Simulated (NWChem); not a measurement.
# CoF₂: property calculation (part 2 of 2)

CoF₂, multiplicity 4; B98/jorge-TZP, UKS (NWChem 7.3.0). The geometry comes from this level: GFN2-xTB.

Geometry of the input (Å):
```
Co 0.0000  0.0000  0.0000
F  0.0000  0.0000  1.6165
F  0.0000  0.0000  -1.6165
```

**Output, continued**
```
    Atom       Charge   Shell Charges
 -----------   ------   -------------------------------------------------------
    1 Co  27    25.82   0.40  0.72  0.83  1.04  0.95  2.02 -0.02  0.23  0.24  1.17  4.34  0.91  5.58  0.08  0.04  3.59  2.50  1.18  0.00  0.01  0.00
    2 F    9     9.59   0.58  1.38  0.22  1.02  0.74  2.35  2.31  0.98  0.00  0.01  0.00
    3 F    9     9.59   0.58  1.38  0.22  1.02  0.74  2.35  2.31  0.98  0.00  0.01  0.00

     --------------------------------------------
      Spin Density - Mulliken Population Analysis
     --------------------------------------------

    Atom       Charge   Shell Charges
 -----------   ------   -------------------------------------------------------
    1 Co  27     2.61   0.00  0.00 -0.00  0.00 -0.00  0.00 -0.00  0.07  0.20 -0.00 -0.00 -0.00  0.00 -0.00  0.00  1.24  0.81  0.29  0.00  0.00 -0.00
    2 F    9     0.20   0.00 -0.00 -0.00  0.00  0.00  0.09  0.06  0.04  0.00  0.00  0.00
    3 F    9     0.20   0.00 -0.00 -0.00  0.00  0.00  0.09  0.06  0.04  0.00  0.00  0.00
   Time prior to 1st pass:      1.3

 Grid_pts file          = ./cof2.gridpts.0
 Record size in doubles =  12289        No. of grid_pts per rec  =   3070
 Max. records in memory =     75        Max. recs in file   = *********

           Memory utilization after 1st SCF pass:
           Heap Space remaining (MW):       37.58            37583596
          Stack Space remaining (MW):       70.14            70135660

   convergence    iter        energy       DeltaE   RMS-Dens  Diis-err    time
 ---------------- ----- ----------------- --------- --------- ---------  ------
 d= 0,ls=0.0,diis     1  -1582.4074494266 -1.75D+03  3.86D-03  1.55D+00     2.7
                                                     3.41D-03  1.31D+00
 d= 0,ls=0.0,diis     2  -1582.0760501046  3.31D-01  4.20D-03  1.80D+00     4.0
                                                     4.56D-03  2.05D+00
 d= 0,ls=0.0,diis     3  -1582.2756513847 -2.00D-01  2.67D-03  1.26D+00     5.4
                                                     1.82D-03  8.97D-01
 d= 0,ls=0.0,diis     4  -1582.4923526225 -2.17D-01  5.39D-04  3.34D-02     6.8
                                                     5.11D-04  3.10D-02
 d= 0,ls=0.0,diis     5  -1582.4994919830 -7.14D-03  2.12D-04  3.38D-03     8.1
                                                     1.46D-04  3.59D-03
  Resetting Diis
 d= 0,ls=0.0,diis     6  -1582.5005521741 -1.06D-03  3.00D-05  6.13D-05     9.5
                                                     5.03D-05  1.26D-04
 d= 0,ls=0.0,diis     7  -1582.5005905107 -3.83D-05  3.30D-05  1.65D-05    10.8
                                                     1.59D-05  4.43D-06
 d= 0,ls=0.0,diis     8  -1582.5005817566  8.75D-06  1.46D-05  6.44D-05    12.1
                                                     1.61D-05  6.29D-05
 d= 0,ls=0.0,diis     9  -1582.5005950956 -1.33D-05  3.15D-06  1.45D-07    13.5
                                                     3.31D-06  3.15D-07
 d= 0,ls=0.0,diis    10  -1582.5005952936 -1.98D-07  2.50D-06  1.46D-07    14.8
                                                     8.89D-07  3.17D-08
 d= 0,ls=0.0,diis    11  -1582.5005953392 -4.56D-08  1.99D-07  7.75D-09    16.2
                                                     2.03D-07  9.46D-09

         Total DFT energy =    -1582.500595339213
      One electron energy =    -2539.297990336027
           Coulomb energy =      864.811927854866
    Exchange-Corr. energy =      -80.371526413802
 Nuclear repulsion energy =      172.356993555750

 Numeric. integr. density =       45.000000326732

     Total iterative time =     14.9s

                  Occupations of the irreducible representations
                  ----------------------------------------------

                     irrep           alpha         beta
                     --------     --------     --------
                     a1g               7.0          6.0
                     a1u               0.0          0.0
                     a2g               0.0          0.0
                     a2u               5.0          5.0
                     b1g               1.0          1.0
                     b1u               0.0          0.0
                     b2g               1.0          1.0
                     b2u               0.0          0.0
                     eg                4.0          2.0
                     eu                6.0          6.0

     ---------------------------------------------
      Total Density - Mulliken Population Analysis
     ---------------------------------------------

    Atom       Charge   Shell Charges
 -----------   ------   -------------------------------------------------------
    1 Co  27    25.97   0.40  0.72  0.83  1.02  0.96  2.00 -0.01  0.29  0.10  1.18  4.32  0.95  5.53  0.17  0.11  3.77  2.36  1.23  0.00  0.02  0.00
    2 F    9     9.52   0.58  1.38  0.24  0.96  0.79  2.27  2.11  1.17  0.00  0.01  0.00
    3 F    9     9.52   0.58  1.38  0.24  0.96  0.79  2.27  2.11  1.17  0.00  0.01  0.00

     --------------------------------------------
      Spin Density - Mulliken Population Analysis
     --------------------------------------------

    Atom       Charge   Shell Charges
 -----------   ------   -------------------------------------------------------
    1 Co  27     2.65   0.00  0.00 -0.00 -0.00  0.00  0.01 -0.01  0.11  0.09 -0.00 -0.00  0.01  0.01 -0.00 -0.01  1.47  0.80  0.17  0.00 -0.00  0.00
    2 F    9     0.18   0.00 -0.00  0.00  0.00 -0.00  0.09  0.06  0.02  0.00  0.00  0.00
    3 F    9     0.18   0.00 -0.00  0.00  0.00 -0.00  0.09  0.06  0.02  0.00  0.00  0.00

     -------------------------------------------
      Total Density - Lowdin Population Analysis
     -------------------------------------------

    Atom       Charge   Shell Charges
 -----------   ------   -------------------------------------------------------
    1 Co  27    26.44   0.45  0.83  0.74  1.00  1.00  1.02  0.81  0.31  0.17  1.53  3.72  1.63  4.61  0.68  0.35  3.56  2.58  1.41  0.00  0.03  0.00
    2 F    9     9.28   0.70  1.22  0.44  0.73  0.66  2.14  2.19  1.17  0.00  0.02  0.00
    3 F    9     9.28   0.70  1.22  0.44  0.73  0.66  2.14  2.19  1.17  0.00  0.02  0.00

     ------------------------------------------
      Spin Density - Lowdin Population Analysis
     ------------------------------------------

    Atom       Charge   Shell Charges
 -----------   ------   -------------------------------------------------------
    1 Co  27     2.63   0.00  0.00  0.00  0.00  0.00  0.02  0.00  0.09  0.10 -0.00 -0.00  0.01  0.00 -0.01 -0.01  1.41  0.88  0.14  0.00 -0.00  0.00
    2 F    9     0.19   0.00  0.00  0.00  0.00 -0.00  0.09  0.06  0.03 -0.00  0.01  0.00
    3 F    9     0.19   0.00  0.00  0.00  0.00 -0.00  0.09  0.06  0.03 -0.00  0.01  0.00

   alpha - beta orbital overlaps
   -----------------------------

   alpha      1      2      3      4      5      6      7      8      9     10
    beta      1      2      3      5      4      6      7      8      9     10
 overlap   1.000  1.000  1.000  0.817  0.817  1.000  1.000  1.000  1.000  0.978

   alpha     11     12     13     14     15     16     17     18     19     20
    beta     11     12     13     14     15     16     17     18     19     20
 overlap   0.978  1.000  1.000  0.965  0.716  0.716  1.000  0.968  0.968  1.000

   alpha     21     22     23     24     25     26     27     28     29     30
    beta     21     23     24     22     25     26     27     28     29     31
 overlap   1.000  0.768  0.768  0.913  0.940  0.727  0.727  1.000  0.998  0.768

   alpha     31     32     33     34     35     36     37     38     39     40
    beta     30     32     33     35     34     36     37     39     38     41
 overlap   0.768  0.999  1.000  0.728  0.728  1.000  1.000  0.998  0.998  0.981

   alpha     41     42     43     44     45     46     47     48     49     50
    beta     40     42     43     44     45     46     47     48     49     50
 overlap   0.981  0.999  0.999  0.998  1.000  0.995  0.995  1.000  1.000  1.000

   alpha     51     52     53     54     55     56     57     58     59     60
    beta     51     52     53     54     55     57     56     58     59     60
 overlap   1.000  0.999  0.986  0.986  1.000  1.000  1.000  1.000  1.000  0.999

   alpha     61     62     63     64     65     66     67     68     69     70
    beta     61     62     63     64     65     66     67     68     69     71
 overlap   0.980  0.980  0.842  0.842  1.000  0.971  0.971  1.000  1.000  0.755

   alpha     71     72     73     74     75     76     77     78     79     80
    beta     70     72     74     73     75     76     78     77     79     80
 overlap   0.755  0.998  1.000  0.998  1.000  1.000  1.000  1.000  1.000  1.000

   alpha     81     82     83     84     85     86     87     88     89     90
    beta     81     82     86     85     83     84     88     87     89     90
 overlap   0.911  0.911  1.000  1.000  0.930  0.930  0.899  0.899  1.000  1.000

   alpha     91     92     93     94     95     96     97     98     99    100
    beta     91     92     93     94     95     96     98     97     99    100
 overlap   1.000  1.000  1.000  1.000  0.999  0.999  0.951  0.951  1.000  1.000

   alpha    101    102    103    104    105    106    107    108    109    110
    beta    101    102    103    104    106    105    108    107    109    113
 overlap   1.000  1.000  0.989  0.989  1.000  1.000  0.781  0.781  1.000  1.000

   alpha    111    112    113    114    115    116    117    118    119    120
    beta    112    111    110    114    115    116    118    117    119    120
 overlap   1.000  0.999  0.999  0.863  0.863  1.000  0.746  0.746  1.000  1.000

   alpha    121    122    123    124    125    126    127
    beta    121    122    124    123    125    126    127
 overlap   1.000  1.000  0.980  0.980  1.000  1.000  1.000

     --------------------------
     Expectation value of S2:
     --------------------------
      <S2> =      3.7561 (Exact =     3.7500)

 center of mass
 --------------
 x =   0.00000000 y =   0.00000000 z =   0.00000000

 moments of inertia (a.u.)
 ------------------
         354.556910069145           0.000000000000           0.000000000000
           0.000000000000         354.556910069145           0.000000000000
           0.000000000000           0.000000000000           0.000000000000

     Multipole analysis of the density
     ---------------------------------

     L   x y z        total         alpha         beta         nuclear
     -   - - -        -----         -----         ----         -------
     0   0 0 0     -0.000000    -24.000000    -21.000000     45.000000

     1   1 0 0      0.000000      0.000000      0.000000      0.000000
     1   0 1 0     -0.000000      0.000000     -0.000000      0.000000
     1   0 0 1      0.000000      0.000000     -0.000000      0.000000

     2   2 0 0    -15.624403     -8.612742     -7.011662      0.000000
     2   1 1 0      0.000000      0.000000     -0.000000      0.000000
     2   1 0 1      0.000000      0.000000     -0.000000      0.000000
     2   0 2 0    -15.624403     -8.612742     -7.011662      0.000000
     2   0 1 1     -0.000000     -0.000000     -0.000000      0.000000
     2   0 0 2    -23.790502    -98.235720    -93.516937    167.962154

          -------------
          Dipole Moment
          -------------

 Center of charge (in au) is the expansion point
         X =       0.0000000 Y =       0.0000000 Z =       0.0000000

   Dipole moment        0.0000000000 A.U.
             DMX       -0.0000000000 DMXEFC        0.0000000000
             DMY        0.0000000000 DMYEFC        0.0000000000
             DMZ       -0.0000000000 DMZEFC        0.0000000000
   -EFC- dipole         0.0000000000 A.U.
   Total dipole         0.0000000000 A.U.

   Dipole moment        0.0000000000 Debye(s)
             DMX       -0.0000000000 DMXEFC        0.0000000000
             DMY        0.0000000000 DMYEFC        0.0000000000
             DMZ       -0.0000000000 DMZEFC        0.0000000000
   -EFC- dipole         0.0000000000 DEBYE(S)
   Total dipole         0.0000000000 DEBYE(S)

 1 a.u. = 2.541766 Debyes

          ----------------------------
          Mulliken population analysis
          ----------------------------

 Alpha Spin S,P,D,... shell population
 --------------------------------
    Atom          S        P        D        F        G
 --------------------------------------------------------------------------------------
     1 Co     3.26016   6.13545   4.90530   0.00762   0.00017
     2 F      1.97378   2.86590   0.00570   0.00027   0.00000
     3 F      1.97378   2.86590   0.00570   0.00027   0.00000

          ----- Alpha Spin gross population on atoms ----

              1  Co  27.0    14.30870
              2  F    9.0     4.84565
              3  F    9.0     4.84565

 Beta Spin  S,P,D,... shell population
 --------------------------------
    Atom          S        P        D        F        G
 --------------------------------------------------------------------------------------
     1 Co     3.05549   6.13522   2.46254   0.00776   0.00009
     2 F      1.97170   2.69263   0.00494   0.00017   0.00000
     3 F      1.97170   2.69263   0.00494   0.00017   0.00000

          ----- Beta Spin  gross population on atoms ----

              1  Co  27.0    11.66111
              2  F    9.0     4.66945
              3  F    9.0     4.66945

 Total      S,P,D,... shell population
 --------------------------------
    Atom          S        P        D        F        G
 --------------------------------------------------------------------------------------
     1 Co     6.31565  12.27068   7.36784   0.01538   0.00026
     2 F      3.94548   5.55854   0.01064   0.00044   0.00000
     3 F      3.94548   5.55854   0.01064   0.00044   0.00000

          ----- Total      gross population on atoms ----

              1  Co  27.0    25.96980
              2  F    9.0     9.51510
              3  F    9.0     9.51510

          ----- Atomic spin population -----

              1  Co  27.0     2.64759
              2  F    9.0     0.17621
              3  F    9.0     0.17621

          ----- Bond indices -----
  1- 1   0.00000  1- 2   0.85523  1- 3   0.85523
  2- 1   0.85523  2- 2   0.00000  2- 3   0.02809
  3- 1   0.85523  3- 2   0.02809  3- 3   0.00000

 Large bond indices
 ------------------
  1   Co-  2   F    0.85523
  1   Co-  3   F    0.85523

                                                                Free electrons             Valency
                              Number of         Sum of          + Bond indices         - Bond indices
                Valency     Free electrons    Bond indices     =Mulliken charge     = Net spin population
     1  Co      4.04551       24.25934          1.71047          25.96980                 2.33504
     2  F       0.89646        8.63177          0.88332           9.51510                 0.01314
     3  F       0.89646        8.63177          0.88332           9.51510                 0.01314

          ---------------------------------------------
          Electrostatic potential/diamagnetic shielding
          ---------------------------------------------

 1 a.u. = 9.07618 esu/cm ( or statvolts )
   Point      X         Y         Z     Total Potential(a.u.)   Diamagnetic shielding(a.u.)
    1 Co   0.00000   0.00000   0.00000    -122.094172           127.986719
    2 F    0.00000   0.00000   3.05471     -26.630738            36.942695
    3 F    0.00000   0.00000  -3.05471     -26.630738            36.942695
 scftyp:UHF
 theory:dft

          --------------
          Electric field
          --------------

 1 a.u. = 0.171524 10**(-8) dyn/esu

   Atom       X         Y         Z                        Electric field (a.u.)
                                              X              Y              Z           Field
  ------------------------------------------------------------------------------------------------
    1 Co   0.00000   0.00000   0.00000      -0.000000       0.000000      -0.000000       0.000000
    2 F    0.00000   0.00000   3.05471       0.000000       0.000000       0.031535       0.031535
    3 F    0.00000   0.00000  -3.05471       0.000000      -0.000000      -0.031535       0.031535

          ---------------------
          Electron/spin density
          ---------------------

 1 a.u. = 4.80286 10**(-10) esu

 Total electron density
 ----------------------
   Point      X         Y         Z      Density (a.u.)
    1 Co   0.00000   0.00000   0.00000   13112.062965
    2 F    0.00000   0.00000   3.05471     430.563964
    3 F    0.00000   0.00000  -3.05471     430.563964

 Total spin density
 ------------------
   Point      X         Y         Z      Density (a.u.)
    1 Co   0.00000   0.00000   0.00000       1.251183
    2 F    0.00000   0.00000   3.05471       0.024030
    3 F    0.00000   0.00000  -3.05471       0.024030
 MOLDEN output will be written to the file ./cof2.molden
  do_norm_janpa  T
  do_norm_nwchem  F
  molden scftype: UHF                  spinref:                     2

 Task  times  cpu:       16.7s     wall:       16.7s
 Total times  cpu:       16.7s     wall:       16.7s
```

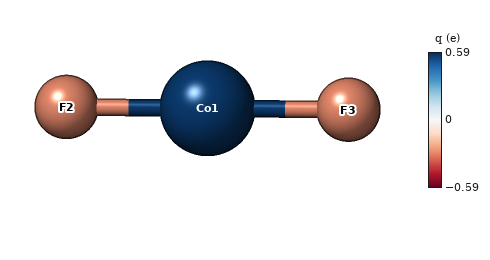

**Figure 1.** Löwdin charges, as the colour of each atom (ball-and-stick view, seen on its broad side; atoms are numbered from 1 in the order of the input). By element: Co +0.56 and F −0.28 e.

**Summary**

| quantity | value |
| --- | --- |
| outcome | converged |
| total energy | −1582.500595 hartree |
| basis functions | 127 |
| ⟨S²⟩ | 3.756 |
| dipole moment | 0.00 D |
| wall time | 17 s |
| peak memory | 0.14 GiB |

Hardware used: one thread of Intel Xeon Platinum 8581C (Emerald Rapids). The host was shared with other jobs.
